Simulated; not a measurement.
# STM images of Pb(533)

Constant-current images of Pb(533), simulated with PBE-D3(BJ), 18 × 6 k-points in the plane, at a sample bias of −1.5 V and +1.5 V. Heights count from the topmost atom.

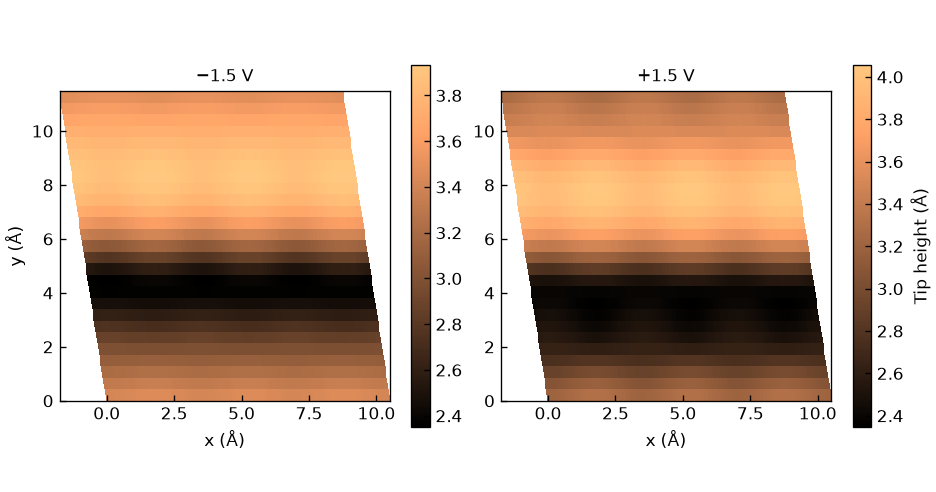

At −1.5 V, where electrons tunnel out of filled states of the sample, the tip stands highest along rows of Pb atoms, the edges of this face's steps, and its height varies by 1.58 Å. At +1.5 V, where electrons tunnel into empty states of the sample, the tip stands highest along rows of Pb atoms, the edges of this face's steps, and its height varies by 1.71 Å. Both polarities show the maximum at the same kind of site. The images rest on the density of states at the tip's centre (Tersoff–Hamann), without a real tip's shape or forces.

The run (SCF and DOS, PBE-D3(BJ), Pb, 11 atoms, k-mesh 18×6×1, cutoff 420 eV) took 1.8 min on 4 threads of Intel Xeon 6975P-C (Granite Rapids), shared host.
